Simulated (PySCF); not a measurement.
# C5H8O2: NMR shielding calculation

C5H8O2 (methyl methacrylate), computed with GIAO PBE0/pcSseg-1 NMR shielding, non-relativistic, gas phase (PySCF 2.14.0).

The geometry comes from this level: GFN2-xTB. Figures and captions count atoms from 1; the log counts them from 0 in places.

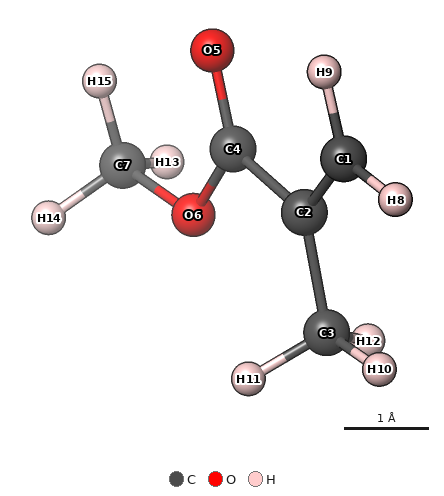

The structure as given in the input (ball-and-stick view, seen at a tilt; atoms are numbered from 1 in the order of the input). Bond lengths as drawn: C–C 1.33 to 1.49 Å, C–H 1.08 to 1.09 Å and C–O 1.21 to 1.42 Å.

## Input
```
{"job": {"kind": "nmr", "xc": "PBE0", "basis": "pcSseg-1"}, "charge": 0, "multiplicity": 1}
C     -1.966082     1.236770    -0.379780
C     -1.071249     0.257409    -0.295385
C     -1.411449    -1.197555    -0.324357
C      0.364319     0.628729    -0.169531
O      0.773792     1.759925    -0.075192
O      1.158626    -0.452725    -0.181834
C      2.558819    -0.242131    -0.086909
H     -3.020346     1.041822    -0.477352
H     -1.651706     2.266368    -0.353784
H     -2.485111    -1.335098    -0.419724
H     -0.911770    -1.682892    -1.160605
H     -1.067885    -1.682264     0.587749
H      2.905528    -0.596485     0.884989
H      3.035784    -0.814591    -0.881881
H      2.784318     0.820706    -0.193971
```

The first line tells a small driver script what to run in PySCF; the rest is the geometry in Å.

Run on 1 CPU thread, shared host.

Launched with:
```bash
OMP_NUM_THREADS=1 python <driver script> task.json out
```

## Log
```
coarse grid: 12568 points
cycle   1  E = -345.1427020184  dE =  1.036e+00  |g| = 8.779e-01  |ddm| = 3.424e+00
cycle   2  E = -344.8242673330  dE =  3.184e-01  |g| = 1.580e+00  |ddm| = 1.942e+00
cycle   3  E = -345.2729684036  dE = -4.487e-01  |g| = 2.851e-01  |ddm| = 1.461e+00
cycle   4  E = -345.2879416701  dE = -1.497e-02  |g| = 8.362e-02  |ddm| = 2.483e-01
cycle   5  E = -345.2890156568  dE = -1.074e-03  |g| = 2.429e-02  |ddm| = 5.673e-02
cycle   6  E = -345.2891484058  dE = -1.327e-04  |g| = 4.572e-03  |ddm| = 2.252e-02
cycle   7  E = -345.2891528253  dE = -4.419e-06  |g| = 1.268e-03  |ddm| = 4.902e-03
final grid: 121432 points
cycle   8  E = -345.3522119381  dE = -1.844e-05  |g| = 1.382e-02  |ddm| = 3.201e-02
cycle   9  E = -345.3521645581  dE =  4.738e-05  |g| = 2.126e-02  |ddm| = 2.510e-02
cycle  10  E = -345.3522469844  dE = -8.243e-05  |g| = 2.770e-03  |ddm| = 1.661e-02
cycle  11  E = -345.3522483569  dE = -1.373e-06  |g| = 4.919e-04  |ddm| = 1.931e-03
cycle  12  E = -345.3522484007  dE = -4.383e-08  |g| = 1.279e-04  |ddm| = 4.254e-04
cycle  13  E = -345.3522484041  dE = -3.383e-09  |g| = 2.928e-05  |ddm| = 1.324e-04
cycle  14  E = -345.3522484043  dE = -1.935e-10  |g| = 7.578e-06  |ddm| = 3.314e-05
```

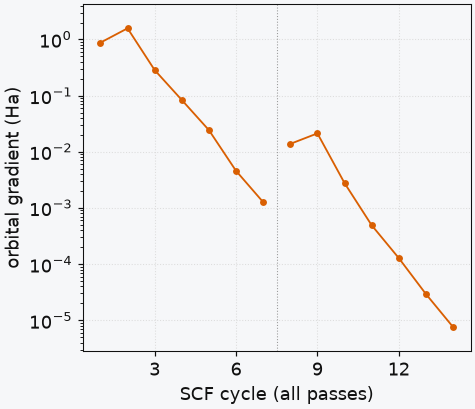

Convergence of the self-consistent field: orbital gradient against the SCF cycle. The dotted line marks the change from a coarse to the final integration grid. The first 7 cycles use a coarse grid, the final grid takes over at cycle 8, and the field converges after 14 cycles in all.

```
converged SCF energy = -345.3522484043

GIAO shielding tensors (ppm)
atom      isotropic    diamagn.    paramagn.     s11        s22        s33       span
  0 C       50.906     250.769    -199.863    -64.525     58.784    158.459    222.984
  1 C       42.627     262.266    -219.640    -72.193     55.647    144.426    216.620
  2 C      165.104     245.444     -80.340    154.672    157.432    183.208     28.536
  3 C       14.863     251.512    -236.649    -82.595     57.152     70.033    152.628
  4 O      -58.552     403.666    -462.218   -312.562   -207.655    344.562    657.124
  5 O      154.739     403.296    -248.557    -24.488    231.007    257.698    282.186
  6 C      136.322     243.739    -107.416     99.707    125.660    183.601     83.894
  7 H       25.778      29.966      -4.189     22.693     25.133     29.507      6.815
  8 H       24.943      31.189      -6.246     22.175     23.443     29.212      7.036
  9 H       29.896      29.364       0.533     25.629     28.915     35.145      9.517
 10 H       29.525      29.597      -0.072     25.371     28.754     34.450      9.078
 11 H       29.621      29.956      -0.335     25.614     28.607     34.641      9.027
 12 H       28.260      28.688      -0.428     23.728     26.309     34.741     11.013
 13 H       28.207      28.253      -0.047     23.743     26.553     34.323     10.580
 14 H       26.149      28.915      -2.766     22.014     26.380     30.053      8.039
```

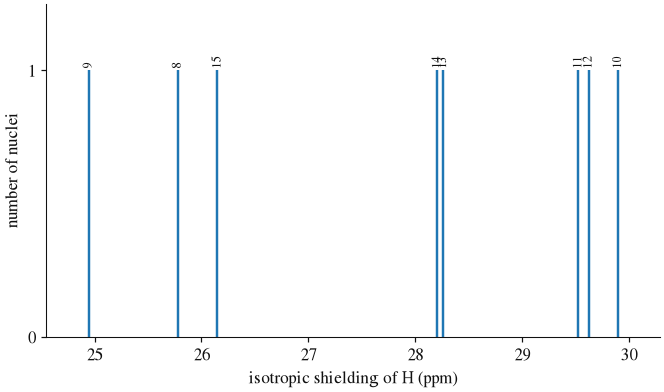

Isotropic shieldings of the hydrogen nuclei in this fixed geometry, labelled by atom number; shielding grows to the right, so chemical shift grows to the left. The least shielded is H9 (24.9 ppm), the most shielded H10 (29.9 ppm).

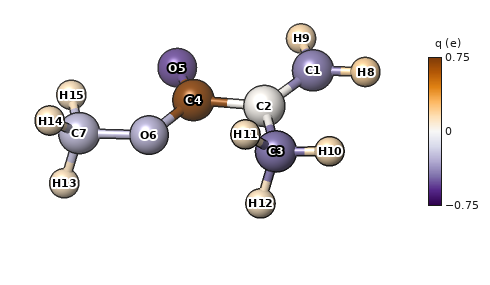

ESP-fitted charges, as the colour of each atom (ball-and-stick view, seen at a tilt; atoms are numbered from 1 in the order of the input). By element: C −0.44 to +0.72, O −0.55 to −0.28 and H +0.12 to +0.21 e.

## Summary

| quantity | value |
| --- | --- |
| outcome | converged |
| total energy | −345.352248 hartree |
| HOMO | −7.75 eV |
| LUMO | −1.11 eV |
| dipole moment | 1.93 D |
| isotropic shielding, C | 14.9 to 165.1 ppm |
| isotropic shielding, O | −58.6 to 154.7 ppm |
| isotropic shielding, H | 24.9 to 29.9 ppm |
| wall time | 28 s |
| peak memory | 0.73 GiB |

Hardware: one thread of Arm Neoverse N1. The machine was shared with other jobs.
